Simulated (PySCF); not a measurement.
**C4H11BO2Si: density, localisation and related maps**

The calculation's input:

```
{"job": {"kind": "nmr", "xc": "PBE0", "basis": "pcSseg-1"}, "charge": 0, "multiplicity": 1}
C      3.661847     0.415201     0.211167
O      2.406689     0.075020    -0.282417
Si     1.192727    -0.656912     0.494710
O      0.095836    -0.819651    -0.658149
B     -1.093809    -0.771887    -1.226638
C     -2.319576    -0.084352    -0.538617
C     -2.118750     1.150462     0.316633
C     -2.481903    -0.131666     0.967548
H      3.579519     1.028922     1.111989
H      4.190218     0.977894    -0.559595
H      4.235501    -0.481828     0.458439
H      0.768627     0.163021     1.636969
H      1.515972    -2.020019     0.919682
H     -1.214324    -1.274577    -2.288349
H     -3.255234    -0.099888    -1.086767
H     -1.107768     1.511765     0.428260
H     -2.861910     1.932007     0.257195
H     -1.722755    -0.654566     1.529380
H     -3.480710    -0.249696     1.361753
```

Run with:

```sh
OMP_NUM_THREADS=1 python probes_run.py task.json out
```

Geometry: GFN2-xTB.

All numbers below come from PySCF, PBE0/pcSseg-1, SCF density, gas phase, non-relativistic.

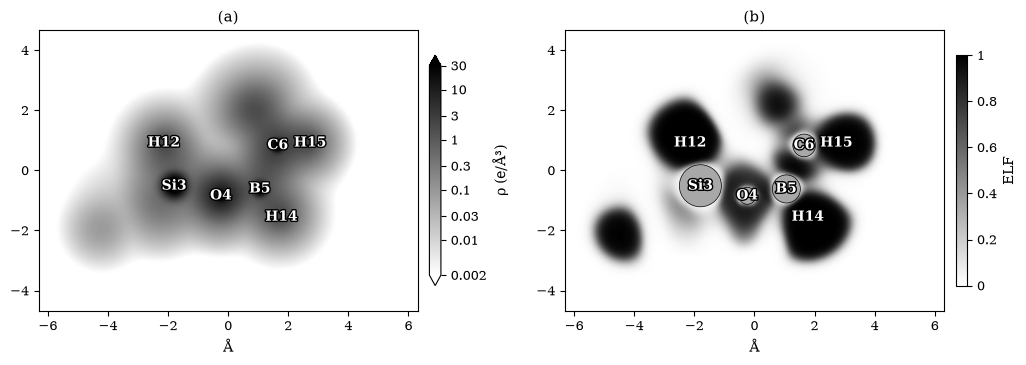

Figure 1. (a) electron density; (b) ELF on the plane of atoms O4, B5 and H14. Grey discs cover the atomic cores in the ELF map.

Question: Read the bonding off the picture.

Answer:
- Atoms in the plane: Si, O, B, C and H.
- B–O (1.32 Å): the density is about 2.2 e/Å³ at the midpoint; the ELF peaks at about 0.90 between the atoms; a polar covalent bond.
- C–B (1.56 Å): ρ is about 1.4 e/Å³ halfway; the ELF peaks at about 1 between the atoms: localised, covalent bonding.
- Si–O (1.60 Å): ρ at the midpoint is about 1.2 e/Å³; the ELF peaks at about 0.85 between the atoms: a polar covalent bond.
- C–H (1.08 Å): ρ at the midpoint is about 2 e/Å³; the ELF climbs to about 1 towards the hydrogen, as it does in any bond to H (a covalent bond by its length).
- B–H (1.18 Å): the density is about 1.3 e/Å³ at the midpoint; the ELF climbs to about 1 towards the hydrogen; an ordinary covalent bond to hydrogen.
- The ELF also peaks beside O4, away from the bonds: lone-pair regions.

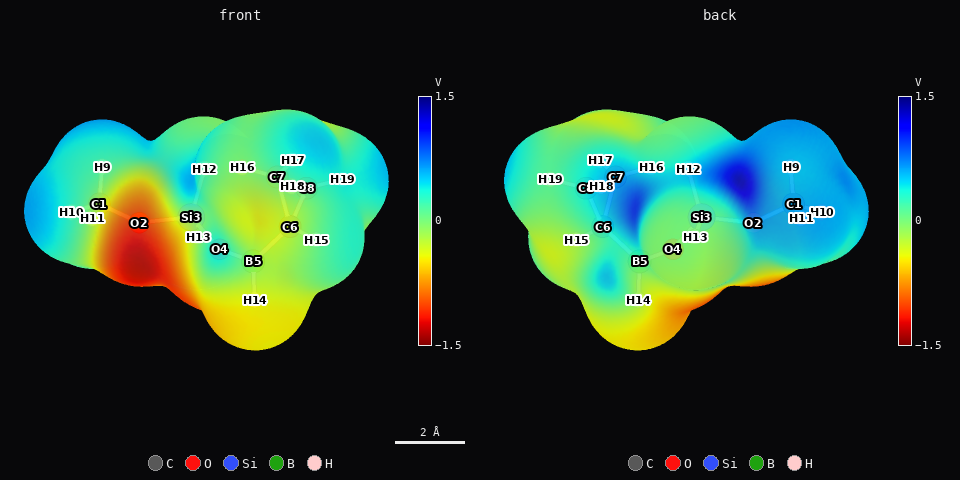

Figure 2. The molecular electrostatic potential painted on the density surface at 0.001 e/bohr³, seen from the front and from behind; the colour scale runs from red (negative) to blue (positive).

Question: Describe the electrostatic potential map.

Answer: The most negative region (about −1.3 V) lies over O2, the most positive (about +1.2 V) over Si3. O2 is a likely acceptor of a hydrogen bond.

Cost: the PBE0/pcSseg-1 NMR shielding run behind this (19 atoms in its input) took 76 s of wall time on one thread of Arm Neoverse N1, with a peak memory of 0.91 GiB. The host was shared, so the time is rough.
